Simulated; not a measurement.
# Scatterers in a linear Ge chain, part 6 of 6

Which defect blocks the current most, and in which spin?

DFT RPBE, plane waves, PAW; relaxation of a chain's period (the session's first sound run).

So far, transmission at the energy nearest the Fermi level, one spin: step 5 (transmission, 14 atoms, defect one Ge replaced by Zn) 1.42; step 8 (the open system, 15 atoms, defect Li placed at the side, bridge site) 5.0e-4; step 11 (transmission between the leads, 15 atoms, defect S set into the chain) 2.24.

## 13. A repeat with changed settings: hamiltonian.xc = "revpbe"

This step: DFT revPBE, plane waves, PAW; transmission of a junction in a chain; changed: hamiltonian.xc = "revpbe".

System of this step: linear Ge chain, one Ge replaced by Zn. The cell holds 14 atoms: 13 Ge and 1 Zn. Cell: a = 7.500 Å, b = 7.500 Å, c = 33.273 Å, α = 90.0°, β = 90.0°, γ = 90.0°. Regions: held atoms, 7 atoms (7 Ge); free atoms, 7 atoms (6 Ge and 1 Zn). Vacuum lies along a and b. The structure's axis is c.

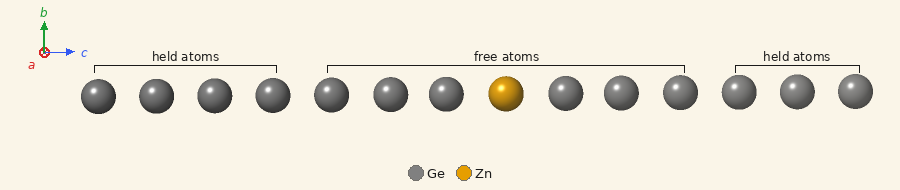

The cell of this step (germanium grey, zinc orange).

The atoms of the transmission run (one Ge replaced by Zn) are kept and the input is varied, to see whether the result depends on it. The ELF is not written this time.

The input, input.yaml:

```yaml
crystal:
  lattice:
    - [7.5, 0.0, 0.0]
    - [0.0, 7.5, 0.0]
    - [0.0, 0.0, 33.2733796832]
  atoms:
    - { symbol: Ge, position: [0.5, 0.5, 0.0] }
    - { symbol: Ge, position: [0.5, 0.5, 0.07135129] }
    - { symbol: Ge, position: [0.5, 0.5, 0.142702579] }
    - { symbol: Ge, position: [0.5, 0.5, 0.214053869] }
    - { symbol: Ge, position: [0.5, 0.5, 0.2859950261] }
    - { symbol: Ge, position: [0.5, 0.5, 0.3585824348] }
    - { symbol: Ge, position: [0.5, 0.5, 0.4267076721] }
    - { symbol: Zn, position: [0.5, 0.5, 0.5] }
    - { symbol: Ge, position: [0.5, 0.5, 0.5732923279] }
    - { symbol: Ge, position: [0.5, 0.5, 0.6414175652] }
    - { symbol: Ge, position: [0.5, 0.5, 0.7140049739] }
    - { symbol: Ge, position: [0.5, 0.5, 0.785946131] }
    - { symbol: Ge, position: [0.5, 0.5, 0.857297421] }
    - { symbol: Ge, position: [0.5, 0.5, 0.92864871] }
kpoints:
  mp_grid: { grid: [1, 1, 4] }
scf:
  occupations: { method: fermi_dirac, width: 0.05 }
hamiltonian:
  xc: revpbe
output:
  transmission:
    e_range: [-2, 2]
    de: 0.035
    kmesh: [1, 1]
    reduced_basis: true
    leads: [[13, 0]]
  dos: { projected: true, e_range: [-4, 3] }
  write_potential: true
  write_density: true
  volumetric_format: npy
```

Command:

```console
dft run input.yaml --threads 4 --pin off --max-ram 8192MiB --backend cpu --events-out ev --progress --plain --runs-dir out
```

Numbers of over 12 decimals in the logs are rounded to 6 here.

What it wrote:

```text
[...]
Crystal: 14 atoms, lattice volume = 1871.628 Å³
Basis set: ecut = 420 eV, 36599 PW (Γ)
Bands: 117, of which v1, the nominal top of the filled ones, is band 97 counted from 1 (96 counted from 0)
Symmetry: 16 space group operations
[...]
k-points: 3 of 4
[...]
SCF iter   1: F=—  HF=-59191.408443 eV  |F-HF|=—  |Δ(HF+E_count)|=         —  Δρ=2.87e-3  dr2=9.35e-1  ethr=1.77e-3  ⟨swp⟩=6.0  Hψ=1269  notcnv=0
[...]
SCF iter  11: F=-59191.340887 eV  HF=-59191.340887 eV  |F-HF|=7.70e-9  |Δ(HF+E_count)|=   5.73e-9  Δρ=4.82e-7  dr2=1.55e-8  ethr=5.15e-11  ⟨swp⟩=10.0  Hψ=898  notcnv=0
SCF 1 converged in 11 iterations: F = -59191.340887 eV  dr2 = 1.55e-8
[...]
transmission: 42 of 252 steps passed
transmission: 84 of 252 steps passed
[...]
transmission: 252 of 252 steps passed
[...]
SCF converged after 11 iterations
Free energy (F): -59191.340887 eV
[...]
Internal energy: -59191.216253 eV  (E = F + TS)
E sigma→0 (E₀):  -59191.278570 eV
Entropy (-TS):   -0.124634 eV (-8.902 meV/atom)
Fermi energy:    -2.492119 eV
[...]
--- Band table (eV) ---
  k-point 0: bands = [... 93 lower, -3.0129, -2.9416, -2.8012, -2.8012, -2.3422, -2.3422, -2.0331, -2.0331, ... 16 higher]
  k-point 1: bands = [... 93 lower, -3.0527, -2.7485, -2.7485, -2.5465, -2.4084, -2.4084, -1.9599, -1.9599, ... 16 higher]
  k-point 2: bands = [... 93 lower, -3.0904, -2.6904, -2.6904, -2.4762, -2.4762, -2.1025, -1.8849, -1.8849, ... 16 higher]
--- Transmission ---
  basis      : 497 plane waves across, 42 finite elements along
  points     : 1, standing for a mesh of 1 x 1
[...]
filled         : 17.5 meV under the level at which it is neutral
    channels       : 3.000000e0 a spin
[...]
junction   : crystal 0 to crystal 0, 0.49 to 31.39 Å
    transmission   : 1.422041e0 a spin
[...]
conductance    : 1.9522e14 S/m² at 300 K (1.9516e14 on every other energy)
[...]
resistance     : 2.7025e-3 Ω µm² beyond half of each lead's own
```

It took 24 s on 4 threads of Intel Xeon Platinum 8559C (Emerald Rapids), shared host; peak memory 3.5 GiB.

This step gave:

```
energy at zero smearing                                      : -59191.2786 eV
transmission at the energy nearest the Fermi level, one spin : 1.422
step of the lead's Hamiltonian                               : 64.7 meV
conductance of the junction                                  : 1.417 G₀
```

The transmission, one spin by energy, zero at the Fermi level:

```
energy (eV)  transmission, one spin
     -2.000                   0.686
     -1.790                   0.704
     -1.615                   0.716
     -1.405                   0.729
     -1.195                   0.741
     -0.985                   0.823
     -0.810                    1.13
     -0.600                    1.13
     -0.390                    1.23
     -0.215                    1.40
     -0.110                    1.44
     -0.005                    1.42
      0.205                    1.33
      0.415                    1.29
      0.590                    1.31
      0.800                    1.36
      1.010                    1.44
      1.185                    1.53
      1.395                    1.68
      1.605                    1.89
      1.815                    2.16
```

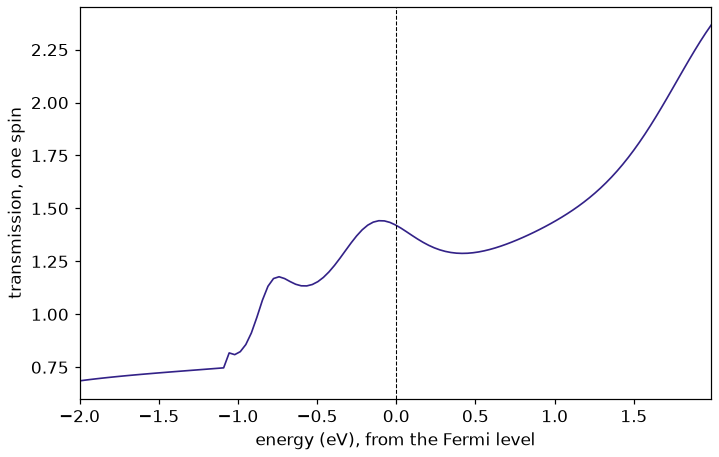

Transmission, one spin against energy.

Table of open channels of the lead, one spin by energy, zero at the Fermi level:

```
energy (eV)  open channels of the lead, one spin
     -2.000                                    1
     -1.510                                    1
     -0.985                                    3
     -0.495                                    3
     -0.005                                    3
      0.485                                    3
      1.010                                    3
      1.500                                    3
```

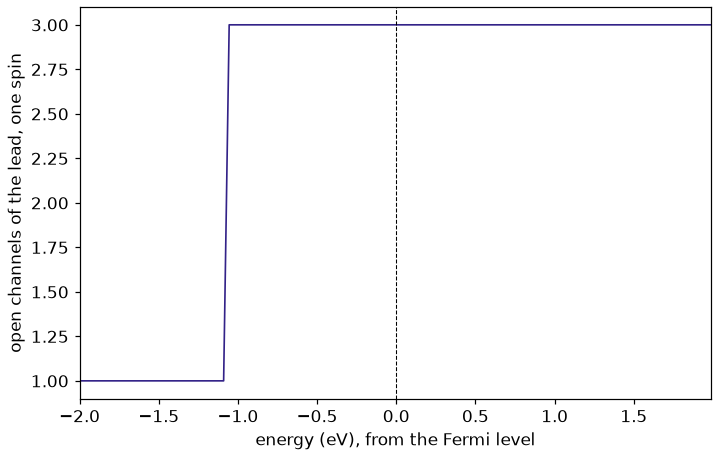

Open channels of the lead, one spin against energy.

It took 24 s against 24 s for the run it varies, and the conductance is 1.42 G₀ against 1.41 G₀.

The two runs compared:

```
                                                    quantity  this run  the run it varies  difference
transmission at the energy nearest the Fermi level, one spin    1.4220             1.4185     0.00355
                            conductance of the junction (G₀)    1.4173             1.4139     0.00341
```

## 14. Summary of results

```yaml
conductance_of_the_perfect_wire: 3.00 G₀
conductance_one_ge_replaced_by_zn: 1.41 G₀
thermopower_one_ge_replaced_by_zn: 1.80 μV/K
conductance_li_placed_at_the_side_bridge_site: 5.7e-4 G₀ (one error term of 73 %, so a rough value at best)
thermopower_li_placed_at_the_side_bridge_site: 80.9 μV/K (rough, as the conductance is)
conductance_s_set_into_the_chain: 2.24 G₀
thermopower_s_set_into_the_chain: -0.309 μV/K
```

In words: The lowest conductance comes with Li placed at the side, bridge site (5.7e-4 G₀) and the highest with S set into the chain (2.24 G₀). With one Ge replaced by Zn, 47 % of the conductance of that run's own lead (3.00 G₀) is left. With S set into the chain, 75 % of the conductance of that run's own lead (3.00 G₀) is left. Transport is coherent and elastic here: the atoms are frozen, so scattering by vibrations plays no part. With Li placed at the side, bridge site the wire is cut, so that conductance is tunnelling through vacuum and no measure of the defect's scattering. In 4 runs the program finds the step of the lead's Hamiltonian too large, so longer leads may change the transmission. The box is narrow for bonds this long, so the chain feels its sideways images. One term of the program's error estimate for a conductance, of a junction or of the perfect wire, reaches 73 % in this session. A cell with an odd number of electrons ran without spin; a level of the scatterer near the Fermi level could split if spin were allowed. The program marked the mesh across the current as unconverged: one point across may be too few, as where atoms come near their images or a face has no vacuum. The lead's cell of one atom keeps the chain straight and evenly spaced; a zigzag or dimerised form may lie lower. A relaxation stopped at its step or time limit before it met its force limit, and the later steps went on from its last geometry, which is not a minimum.

[Logs are printed without paths, hosts, clocks, repeated set-up lines and the standing remarks that a program may print on its own settings, such as how far it seeks lower states.]

[Hosts, paths, dates, database ids (printed as entryN), source tags and the programs' standing remarks are cut or masked in the printed files.]
